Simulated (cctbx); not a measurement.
# What bonding does to the structure factors of BaZrO₃

BaZrO₃, cubic, space group Pm3̄m (No. 221); a = 4.224 Å. Static structure factors of the conventional cell, from a density by PBE in GPAW (a 550 eV cutoff and 5 × 5 × 5 k-points), are set against those of free spherical atoms at the same places. The cell and the atoms were relaxed with PBE first.

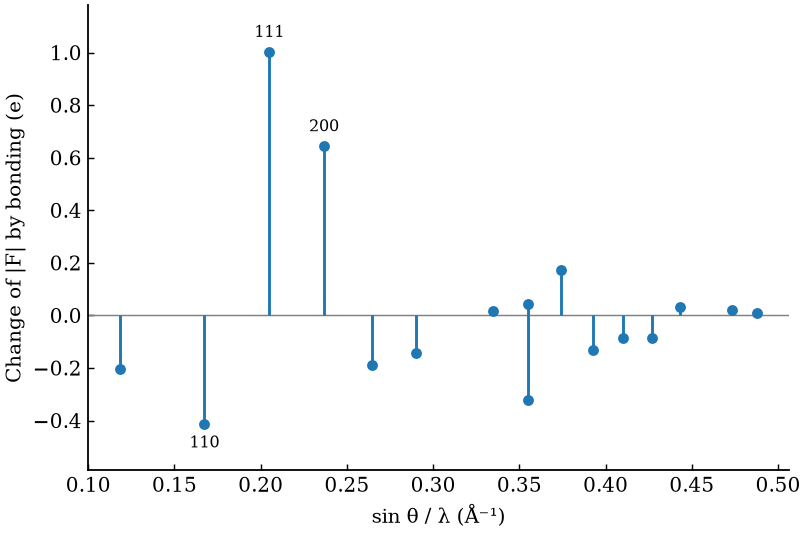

Among the reflections shown the largest change is on 111: |F| goes from 29.67 to 30.68 e, a change of +3.4 %. Past 0.33 Å⁻¹ no reflection shown changes by more than 0.33 e. The outer electrons, which bonding moves, are spread out in space, so they scatter to low angles; the compact cores rule the rest.

| reflection | d (Å) | free atoms (e) | crystal (e) | change (e) |
| --- | --- | --- | --- | --- |
| 100 | 4.224 | 7.60 | 7.40 | −0.202 |
| 110 | 2.987 | 73.47 | 73.05 | −0.414 |
| 111 | 2.439 | 29.67 | 30.68 | 1.004 |
| 200 | 2.112 | 86.96 | 87.60 | 0.645 |
| 210 | 1.889 | 7.52 | 7.33 | −0.187 |
| 211 | 1.725 | 62.46 | 62.32 | −0.144 |
| 220 | 1.494 | 73.59 | 73.61 | 0.016 |
| 221 | 1.408 | 7.31 | 7.35 | 0.042 |

Values given without a source come from calculations.

Measured cost of this study's runs, whether or not they are used above (BaZrO3), on shared hosts:

| program | run | level | atoms | k-mesh | cutoff | hardware | wall time |
| --- | --- | --- | --- | --- | --- | --- | --- |
| GPAW | SCF and density | PBE | 5 | 5×5×5 | 550 eV | 4 MPI ranks of Arm Neoverse V2 | 7.1 s |
| cctbx | structure factors | – | – | – | – | 1 thread of Arm Neoverse V2 | 0.24 s |

Each time is that of one step. Some steps read the files of earlier runs, which need not all be listed here.
